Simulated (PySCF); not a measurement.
# What a change does: single-point calculation on CH2NaO2

System: CH2NaO2, charge +1, multiplicity 3.
Method of the first run: UKS r2SCAN-D4/def2-TZVPP (PySCF 2.14.0).

The geometry comes from this level: PBE0-D4/def2-TZVPP. Text and figures count atoms from 1; the logs count them from 0 in places.

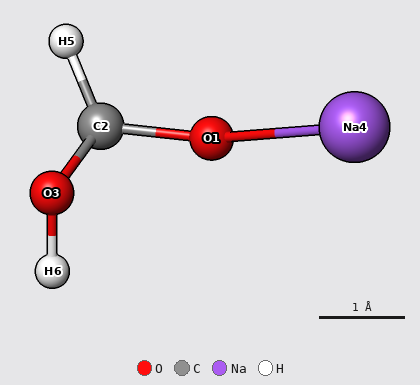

Fig. 1: The structure as given in the input (ball-and-stick view, seen at a tilt; atoms are numbered from 1 in the order of the input). Sticks mark near contacts.

**Input file, the first run**
```python
import json, numpy as np
from pyscf import gto, scf, dft, mp, cc, lib
mol = gto.M(atom="""
O      0.136085     0.430568    -0.240411
C     -0.178094     1.046585     0.912608
O     -1.162786     0.223457     1.405574
Na     0.780808    -1.428752    -1.321632
H      0.619663     1.312430     1.602649
H     -2.009282     0.458415     1.000861
""", basis='def2-TZVPP', charge=1, spin=2, verbose=3, max_memory=7000)
def mean_field(mol):
    mf = dft.UKS(mol, xc='r2scan').density_fit()
    mf.grids.level = 4
    mf.disp = "d4"
    mf.conv_tol = 1e-9; mf.chkfile = None; mf.max_cycle = 100
    return mf
last = {}
def solved(mol):
    mf = mean_field(mol); mf.kernel(last.get('dm'))
    if not mf.converged: mf = mf.newton().run(mf.mo_coeff, mf.mo_occ).undo_soscf()
    for _ in range(2 if mol.verbose or not last else 0):   # follow an internal instability downhill
        mo, _, stable, _ = mf.stability(return_status=True)
        if stable: break
        mf.kernel(mf.make_rdm1(mo, mf.mo_occ))
        if not mf.converged: mf = mf.newton().run(mf.mo_coeff, mf.mo_occ).undo_soscf()
    assert mf.converged
    last['dm'] = mf.make_rdm1()
    return mf
out = {}
def energy(mol, gradient=False):
    mf = out['mf'] = solved(mol)
    e = mf.e_tot
    out.update(e=e, ref=mf.e_tot)
    if not gradient: return e
    return e, mf.nuc_grad_method().kernel()
print('Total energy: %.8f Eh' % energy(mol))
mf = out.pop('mf')
out['s2'] = mf.spin_square()[0]
out['dipole'] = mf.dip_moment(unit='Debye').tolist()
out['x'] = mol.atom_coords(unit='angstrom').tolist()
json.dump(out, open('result.json', 'w'))
```

Command:
```bash
OMP_NUM_THREADS=4 python input.py
```

Hardware: 4 threads of Intel Xeon @ 2.50GHz (Skylake/Cascade Lake), 12 GiB of memory available, shared host.

**Output (the first run)**
```
WARN: HOMO -0.167010310374707 >= LUMO -0.371245615991421
WARN: HOMO -0.29710142519361 >= LUMO -0.304338330137085
WARN: HOMO -0.325401542081046 >= LUMO -0.399905890688885
WARN: HOMO -0.329305040252059 >= LUMO -0.399505519616113
WARN: HOMO -0.341404053204883 >= LUMO -0.390486615763841
WARN: HOMO -0.336785701933799 >= LUMO -0.385605831385583
WARN: HOMO -0.338948892634583 >= LUMO -0.386675865416301
WARN: HOMO -0.338512449800952 >= LUMO -0.385893136326757
WARN: HOMO -0.33875305303674 >= LUMO -0.385943808714266
WARN: HOMO -0.338712715236731 >= LUMO -0.385923233169599
WARN: HOMO -0.338724065160605 >= LUMO -0.385937417021537
WARN: HOMO -0.338721298458367 >= LUMO -0.385931230443155
WARN: HOMO -0.338722525930031 >= LUMO -0.385924667765082
WARN: HOMO -0.338721878988153 >= LUMO -0.385928561977458
WARN: HOMO -0.338722686832455 >= LUMO -0.385924197619033
converged SCF energy = -351.688091559286  <S^2> = 2.009638  2S+1 = 3.0064185
<class 'pyscf.df.df_jk.DFUKS'> wavefunction is stable in the internal stability analysis
Total energy: -351.68809156 Eh
WARN: System has nonzero charge 1; the dipole moment is origin-dependent.
Location of origin: [0. 0. 0.]
Dipole moment(X, Y, Z, Debye):  1.75956, -5.02759, -4.05230
```

The input of the second run differs as follows (lines with − go, lines with + come):
```diff
-    mf = dft.UKS(mol, xc='r2scan').density_fit()
+    mf = dft.UKS(mol, xc='pbe0').density_fit()
+h = mf.Hessian().kernel()
+for i in range(mol.natm): h[i, i] -= h[i].sum(0)   # sum_rule: a rigid shift costs nothing (the analytic Hessian lacks the grid's response)
+d = np.random.default_rng(1).normal(size=(mol.natm, 3)); d *= 0.01 / np.linalg.norm(d); x = mol.atom_coords()   # check against two gradients
+dg = (energy(mol.set_geom_(x + d, 'bohr', inplace=False).set(verbose=0), True)[1] - energy(mol.set_geom_(x - d, 'bohr', inplace=False).set(verbose=0), True)[1]) / 2; dg -= dg.mean(0)
+off = np.linalg.norm(np.einsum('ijab,jb->ia', h, d) - dg) / np.linalg.norm(dg); print('Hessian against finite differences: %.4f' % off); assert off < 0.04
+energy(mol.set(verbose=0)); out.pop('mf')
+from pyscf.hessian import thermo
+w = thermo.harmonic_analysis(mol, h, imaginary_freq=False)['freq_wavenumber']
+print('Vibrations: ' + ' '.join('%.2f' % v for v in w) + ' cm-1, zero-point energy %.6f eV' % (w[w > 0].sum() / 2 / 8065.544))
+out['hessian'] = h.transpose(0, 2, 1, 3).reshape(3 * mol.natm, -1).tolist()
```

Predict how the results change.

The total energies belong to different methods, so their difference says nothing on which is more stable or more accurate. The functional changes from r2SCAN to PBE0.

**Output (the second run)**
```
WARN: HOMO -0.151597108409163 >= LUMO -0.378234434318017
converged SCF energy = -351.499373771885  <S^2> = 2.0083087  2S+1 = 3.005534
<class 'pyscf.df.df_jk.DFUKS'> wavefunction is stable in the internal stability analysis
Total energy: -351.49937377 Eh
WARN: System has nonzero charge 1; the dipole moment is origin-dependent.
Location of origin: [0. 0. 0.]
Dipole moment(X, Y, Z, Debye):  1.91380, -4.98505, -4.20236
WARN: DFTD4 does not support analytical Hessian, using finite difference.
Hessian against finite differences: 0.0021
Vibrations: 43.01 100.54 232.04 333.47 450.89 913.06 997.30 1207.81 1220.86 1303.16 3148.87 3773.80 cm-1, zero-point energy 0.850831 eV
```

**The two runs side by side**

| quantity | the first run | the second run |
| --- | --- | --- |
| outcome | converged | converged |
| total energy (hartree) | −351.688092 | −351.499374 |
| ⟨S²⟩ | 2.010 | 2.008 |
| wall time (shared host) | 9.8 min | 7.7 min |
